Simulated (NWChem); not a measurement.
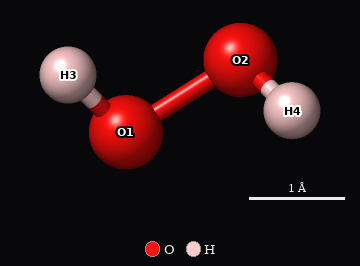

*The input geometry (ball-and-stick view, seen on its broad side; atoms are numbered from 1 in the order of the input).*

Bond lengths as drawn: H–O 0.96 Å and O–O 1.43 Å.

## H₂O₂: single-point calculation

System: H₂O₂.
Method: M06-2X/3-21G, RKS, dispersion D3(0) (NWChem 7.3.0).

Input
```
start input
title "H2O2"
memory stack 880 mb heap 220 mb global 1100 mb

geometry noautosym nocenter noautoz
  O      2.025510    -1.554320    -1.595010
  O      2.165190    -2.960330    -1.784330
  H      2.180960    -1.478570    -0.645650
  H      1.264260    -3.205000    -2.028560
end

basis spherical bse
  * library 3-21G
end

dft
  xc m06-2x
  disp vdw 3
  grid fine
  convergence energy 1e-08
  iterations 100
  mulliken
  print low
end

task dft
```

Launched with:
```bash
nwchem input.nw > input.out
```

The program's output
```
Northwest Computational Chemistry Package (NWChem) 7.3.0
             --------------------------------------------------------

           Job information
           ---------------

    nwchem branch   = 7.3.0
    use scalapack   = T
    input           = input.nw
    prefix          = input.
    data base       = ./input.db
    status          = startup
    nproc           =        1

           Memory information
           ------------------

    heap     =     28835840 doubles =      220.0 Mbytes
    stack    =    115343357 doubles =      880.0 Mbytes
    global   =    144179200 doubles =     1100.0 Mbytes (distinct from heap & stack)
    total    =    288358397 doubles =     2200.0 Mbytes
    verify   = yes
    hardfail = no

           Directory information
           ---------------------

  0 permanent = .
  0 scratch   = .

                                NWChem Input Module
                                -------------------

                                       H2O2
                                       ----

 Scaling coordinates for geometry "geometry" by  1.889725989
 (inverse scale =  0.529177249)

                             Geometry "geometry" -> ""
                             -------------------------

 Output coordinates in angstroms (scale by  1.889725989 to convert to a.u.)

  No.       Tag          Charge          X              Y              Z
 ---- ---------------- ---------- -------------- -------------- --------------
    1 O                    8.0000     2.02551000    -1.55432000    -1.59501000
    2 O                    8.0000     2.16519000    -2.96033000    -1.78433000
    3 H                    1.0000     2.18096000    -1.47857000    -0.64565000
    4 H                    1.0000     1.26426000    -3.20500000    -2.02856000

      Atomic Mass
      -----------

      O                 15.994910
      H                  1.007825

 Effective nuclear repulsion energy (a.u.)      37.2830331221

            Nuclear Dipole moment (a.u.)
            ----------------------------
        X                 Y               Z
 ---------------- ---------------- ----------------
    69.8647193731   -77.1022754231   -56.1417371139

            XYZ format geometry
            -------------------
     4
 geometry
 O                     2.02551000    -1.55432000    -1.59501000
 O                     2.16519000    -2.96033000    -1.78433000
 H                     2.18096000    -1.47857000    -0.64565000
 H                     1.26426000    -3.20500000    -2.02856000

 ==============================================================================
                                internuclear distances
 ------------------------------------------------------------------------------
       center one      |      center two      | atomic units |  angstroms
 ------------------------------------------------------------------------------
    2 O                |   1 O                |     2.69391  |     1.42556
    3 H                |   1 O                |     1.82355  |     0.96498
    4 H                |   2 O                |     1.82355  |     0.96498
 ------------------------------------------------------------------------------
                         number of included internuclear distances:          3
 ==============================================================================

 ==============================================================================
                                 internuclear angles
 ------------------------------------------------------------------------------
        center 1       |       center 2       |       center 3       |  degrees
 ------------------------------------------------------------------------------
    2 O                |   1 O                |   3 H                |   101.09
    1 O                |   2 O                |   4 H                |   101.08
 ------------------------------------------------------------------------------
                            number of included internuclear angles:          2
 ==============================================================================

 Summary of "ao basis" -> "" (spherical)
 ------------------------------------------------------------------------------
       Tag                 Description            Shells   Functions and Types
 ---------------- ------------------------------  ------  ---------------------
 *                           3-21G                    on all atoms

                                 NWChem DFT Module
                                 -----------------

                                       H2O2

                      Basis "ao basis" -> "ao basis" (spherical)
                      -----
  [basis functions not shown]

 Summary of "ao basis" -> "ao basis" (spherical)
 ------------------------------------------------------------------------------
       Tag                 Description            Shells   Functions and Types
 ---------------- ------------------------------  ------  ---------------------
 O                           3-21G                   5        9   3s2p
 H                           3-21G                   2        2   2s

  Caching 1-el integrals
   Time after variat. SCF:      0.0

     ---------------------------------------------
      Total Density - Mulliken Population Analysis
     ---------------------------------------------

    Atom       Charge   Shell Charges
 -----------   ------   -------------------------------------------------------
    1 O    8     8.48   1.99  0.44  2.07  1.44  2.55
    2 O    8     8.48   1.99  0.44  2.07  1.44  2.55
    3 H    1     0.52   0.34  0.18
    4 H    1     0.52   0.34  0.18
   Time prior to 1st pass:      0.0

           Memory utilization after 1st SCF pass:
           Heap Space remaining (MW):        0.00                  12
          Stack Space remaining (MW):      115.34           115343068

   convergence    iter        energy       DeltaE   RMS-Dens  Diis-err    time
 ---------------- ----- ----------------- --------- --------- ---------  ------
 d= 0,ls=0.0,diis     1   -150.6027034113 -1.88D+02  1.57D-02  1.67D-01     0.1
 d= 0,ls=0.0,diis     2   -150.6243499088 -2.16D-02  2.04D-03  6.10D-03     0.2
 d= 0,ls=0.0,diis     3   -150.6246410235 -2.91D-04  8.93D-04  2.17D-03     0.3
 d= 0,ls=0.0,diis     4   -150.6248080053 -1.67D-04  9.48D-05  1.03D-05     0.4
 d= 0,ls=0.0,diis     5   -150.6248091721 -1.17D-06  1.70D-05  8.73D-08     0.5
 d= 0,ls=0.0,diis     6   -150.6248091958 -2.37D-08  6.07D-06  3.46D-09     0.6
 d= 0,ls=0.0,diis     7   -150.6248091980 -2.14D-09  1.62D-06  3.06D-10     0.7

         Total DFT energy =     -150.624809197979
      One electron energy =     -281.294146663281
           Coulomb energy =      111.170491124944
    Exchange-Corr. energy =      -17.784186390288
 Nuclear repulsion energy =       37.283033122085

    Dispersion correction =       -0.000000391440

 Numeric. integr. density =       18.000000195405

     Total iterative time =      0.6s

     ---------------------------------------------
      Total Density - Mulliken Population Analysis
     ---------------------------------------------

    Atom       Charge   Shell Charges
 -----------   ------   -------------------------------------------------------
    1 O    8     8.38   1.99  0.44  2.05  1.49  2.42
    2 O    8     8.38   1.99  0.44  2.05  1.49  2.42
    3 H    1     0.62   0.44  0.17
    4 H    1     0.62   0.44  0.17

     -------------------------------------------
      Total Density - Lowdin Population Analysis
     -------------------------------------------

    Atom       Charge   Shell Charges
 -----------   ------   -------------------------------------------------------
    1 O    8     8.23   1.98  0.60  2.03  1.10  2.52
    2 O    8     8.23   1.98  0.60  2.03  1.10  2.52
    3 H    1     0.77   0.46  0.31
    4 H    1     0.77   0.46  0.31

 Task  times  cpu:        0.7s     wall:        0.7s
 Total times  cpu:        0.7s     wall:        0.7s
```

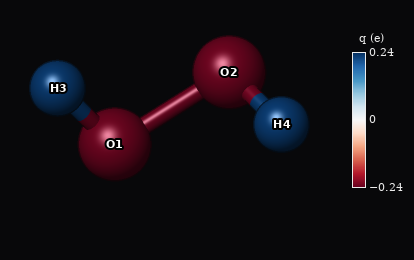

*Löwdin charges, as the colour of each atom (ball-and-stick view, seen on its broad side; atoms are numbered from 1 in the order of the input).*

By element: O −0.23 and H +0.23 e.

Key numbers

| quantity | value |
| --- | --- |
| outcome | converged |
| total energy | −150.624809 hartree |
| dispersion energy | 0.000000 hartree |
| hardware | 1 thread of Intel Xeon (Granite Rapids), 16 GiB of memory available, shared host |
| wall time | 1.2 s |
| peak memory | 0.11 GiB |
